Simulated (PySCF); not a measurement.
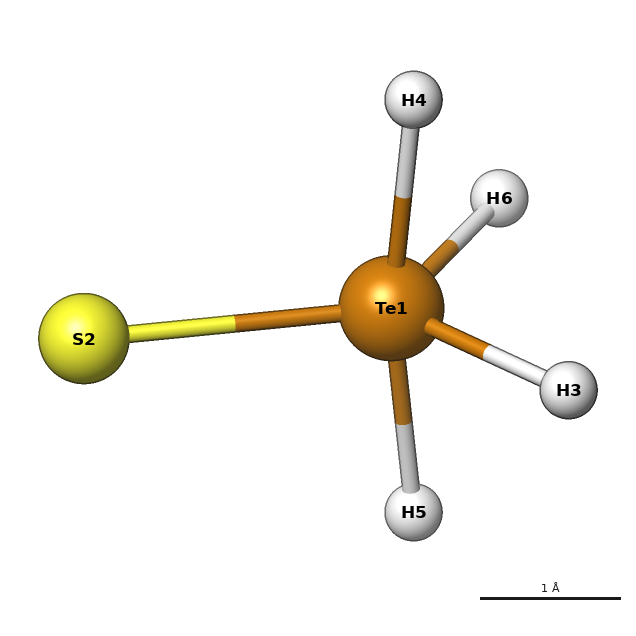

Orthographic view with a scale bar. The computed structure is the end point of a PBE0/def2-TZVP with core potentials optimisation.

Write Cartesian coordinates in Å in the frame of the picture: x to the right, y up, z towards the viewer, origin at the mean of the atomic positions.

```xyz
6
H4STe
Te  -0.03   0.00   0.00
S   -2.23  -0.22   0.36
H    1.24  -0.59   0.97
H    0.13   1.49   0.88
H    0.13  -1.46  -0.92
H    0.75   0.79  -1.29
```

Run time: the calculation behind this (6 atoms in its input) took 47 s of wall time on 4 threads (processor not recorded).
